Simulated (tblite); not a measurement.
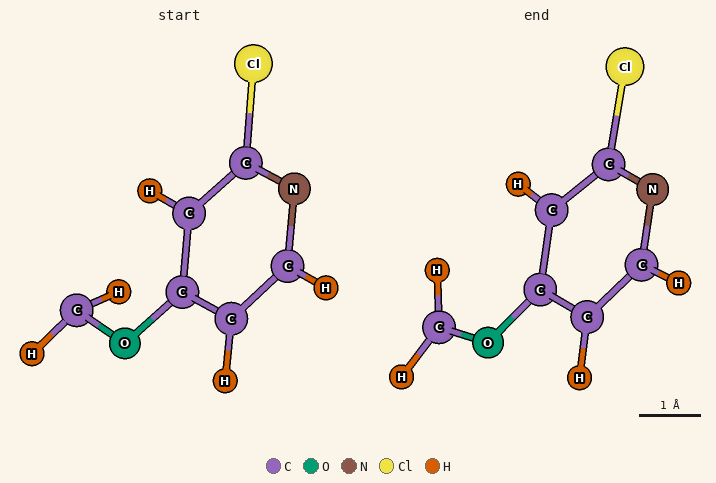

The structure of C₆H₅ClNO (multiplicity 2) before (left) and after (right) a relaxation, at one scale.

Style: ball-and-stick. Shown from a free direction.

Level of theory: GFN2-xTB geometry optimisation, gas phase in tblite 0.8.0. 

### Summarise the run.

The energy falls by 15.2 kcal/mol in 72 geometry steps. The largest move after the best rigid fit is that of an H atom, 0.80 Å. Largest moves by element: H 0.80 Å, C 0.30 Å, Cl 0.26 Å, O 0.12 Å, N 0.04 Å. Among the contacts that change: C–O 1.430 → 1.329 Å, C–H 1.131 → 1.072 Å, C–O 1.393 → 1.341 Å, C–Cl 1.763 → 1.720 Å. Among the angles between lasting bonds that change: O–C–H 107.5° → 123.1°, H–C–H 113.2° → 122.4°, C–O–C 116.0° → 124.7°. Cost: 0.53 s on 1 thread of Arm Neoverse V1, with other jobs on the host.
